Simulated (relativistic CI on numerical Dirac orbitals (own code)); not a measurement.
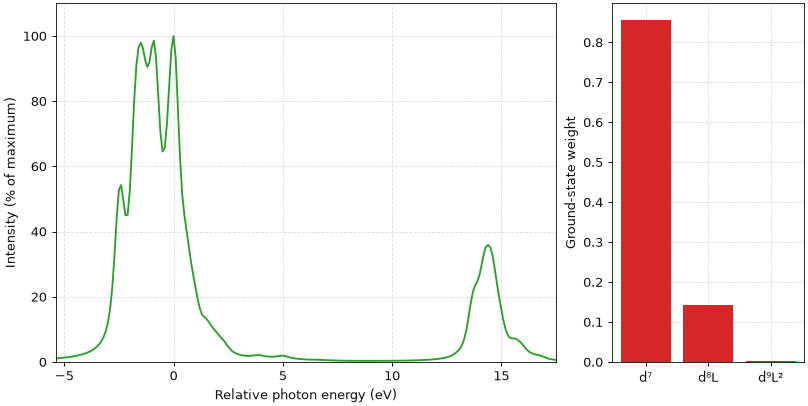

L₂,₃ X-ray absorption of nominal Co²⁺ (d⁷) with Δ = 5.2, U_dd = 7.8, U_pd = 9.6, 10Dq = 0.5 (ligand 0), V(eg) = 2.1, V(t2g) = −0.95 eV, final-state hopping scaled by 0.8. Charge-transfer multiplet model of a cubic metal–ligand cluster, up to 2 ligand holes (L), atomic integrals computed for Dirac–Coulomb–Breit ions and scaled by 0.7, 20 K, Voigt broadening (Lorentzian 0.4 eV, Gaussian 0.3 eV). Energies are counted from the highest peak in the lower part of the range.

What does the figure show?

Answer. The main maxima lie at −2.4 eV (54), −1.5 eV (98), −0.9 eV (99), 0.0 eV (100) and 14.4 eV (36), heights in % of the largest. The features below about 9 eV belong to the L₃ edge, those above mostly to the L₂ edge. The ground state is 85 % d⁷ and 14 % d⁸L, with 7.15 d electrons and S = 1.50.
